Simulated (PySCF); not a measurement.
# NMR shielding calculation, with input and output: GeNH₂Cl₃

- system: GeNH₂Cl₃ (Ge(NH2)Cl3)
- method: GIAO PBE0/cc-pVTZ NMR shielding, non-relativistic, gas phase (PySCF 2.14.0)

The geometry comes from this level: GFN2-xTB. Figures and captions count atoms from 1; the log counts them from 0 in places.

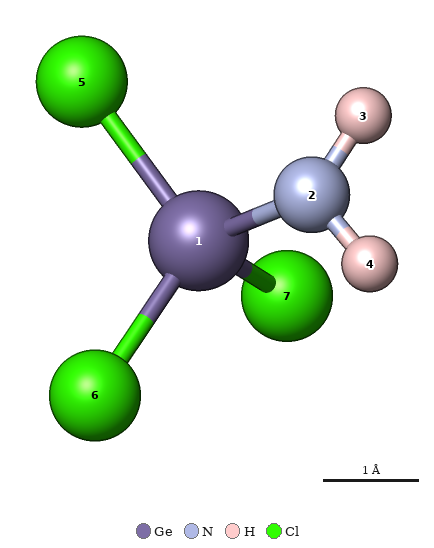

Fig. 1: The structure (ball-and-stick view, seen at a tilt; atoms are numbered from 1 in the order of the input). Sticks mark near contacts. Bond lengths as drawn: Cl–Ge 2.11 to 2.14 Å, Ge–N 1.82 Å and H–N 1.01 Å.

## Input file
```
{"job": {"kind": "nmr", "xc": "PBE0", "basis": "cc-pVTZ", "pop": false}, "charge": 0, "multiplicity": 1}
Ge     0.017393     0.030685    -0.626751
N      0.106860     0.191082     1.185885
H      0.667872    -0.494349     1.671417
H     -0.770940     0.309051     1.671446
Cl     2.003044     0.006008    -1.327605
Cl    -1.039549     1.711782    -1.327909
Cl    -0.981347    -1.749354    -1.273560
```

The first line tells a small driver script what to run in PySCF; the rest is the geometry in Å.

Hardware: 1 CPU thread, shared host.

Command:
```bash
OMP_NUM_THREADS=1 python <driver script> task.json out
```

## Log
```
coarse grid: 36432 points
cycle   1  E = -3512.9641619164  dE = -4.213e-02  |g| = 7.322e-01  |ddm| = 4.575e+00
cycle   2  E = -3512.8708477493  dE =  9.331e-02  |g| = 1.009e+00  |ddm| = 1.861e+00
cycle   3  E = -3513.0610770793  dE = -1.902e-01  |g| = 7.957e-02  |ddm| = 1.079e+00
cycle   4  E = -3513.0625607491  dE = -1.484e-03  |g| = 2.378e-02  |ddm| = 1.456e-01
cycle   5  E = -3513.0626814816  dE = -1.207e-04  |g| = 6.338e-03  |ddm| = 3.295e-02
cycle   6  E = -3513.0626893442  dE = -7.863e-06  |g| = 2.283e-03  |ddm| = 1.051e-02
final grid: 70016 points
cycle   7  E = -3513.0627255258  dE =  1.714e-06  |g| = 3.593e-03  |ddm| = 7.747e-03
cycle   8  E = -3513.0627211039  dE =  4.422e-06  |g| = 5.692e-03  |ddm| = 1.162e-02
cycle   9  E = -3513.0627285711  dE = -7.467e-06  |g| = 1.403e-04  |ddm| = 7.093e-03
cycle  10  E = -3513.0627285760  dE = -4.904e-09  |g| = 3.518e-05  |ddm| = 2.026e-04
cycle  11  E = -3513.0627285762  dE = -2.401e-10  |g| = 5.293e-06  |ddm| = 4.024e-05
```

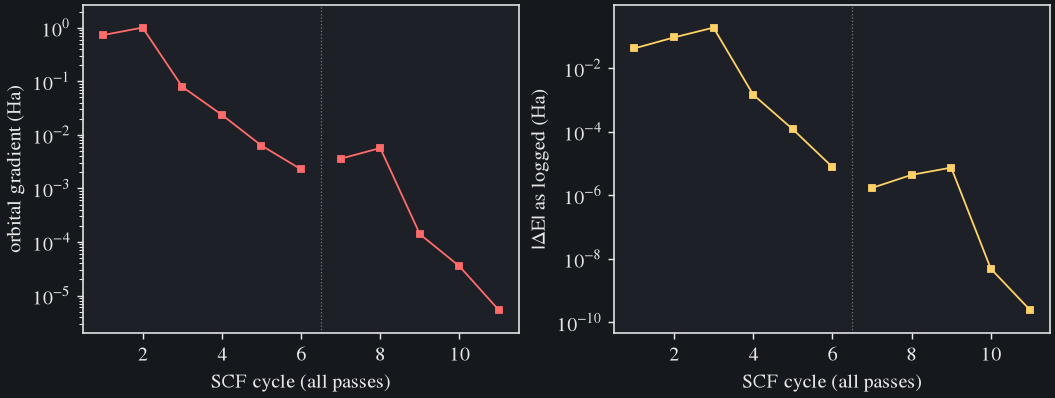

Fig. 2: Convergence of the self-consistent field: orbital gradient and size of the energy change against the SCF cycle. The dotted line marks the change from a coarse to the final integration grid. The first 6 cycles use a coarse grid, the final grid takes over at cycle 7, and the field converges after 11 cycles in all.

```
converged SCF energy = -3513.0627285762

GIAO shielding tensors (ppm)
atom      isotropic    diamagn.    paramagn.     s11        s22        s33       span
  0 Ge    1305.907    2756.617   -1450.710   1288.099   1294.560   1335.061     46.962
  1 N      208.756     305.834     -97.079    180.256    189.931    256.080     75.824
  2 H       30.050      30.368      -0.318     23.159     25.767     41.225     18.066
  3 H       30.052      30.368      -0.316     23.162     25.766     41.228     18.067
  4 Cl     827.240    1146.657    -319.417    698.785    760.528   1022.408    323.622
  5 Cl     827.007    1146.657    -319.650    698.429    760.293   1022.299    323.870
  6 Cl     769.447    1146.768    -377.320    636.885    665.901   1005.556    368.672
```

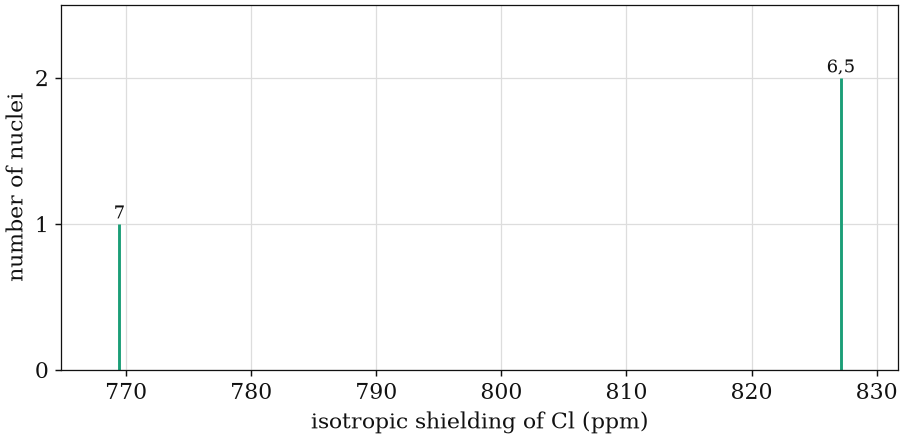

Fig. 3: Isotropic shieldings of the chlorine nuclei in this fixed geometry, labelled by atom number; shielding grows to the right, so chemical shift grows to the left. The least shielded is Cl7 (769.4 ppm), the most shielded Cl5 (827.2 ppm).

## Key numbers

```csv
quantity,value
outcome,converged
total energy,−3513.062729 hartree
HOMO,−8.30 eV
LUMO,−1.32 eV
dipole moment,2.11 D
"isotropic shielding, Ge",1305.9 ppm
"isotropic shielding, N",208.8 ppm
"isotropic shielding, H",30.1 ppm
"isotropic shielding, Cl",769.4 to 827.2 ppm
wall time,23 s
peak memory,0.78 GiB
```

## Notes

Spin–orbit coupling is left out, which matters for the heavy atoms.

Hardware: one thread of Arm Neoverse V1. The machine was shared with other jobs.
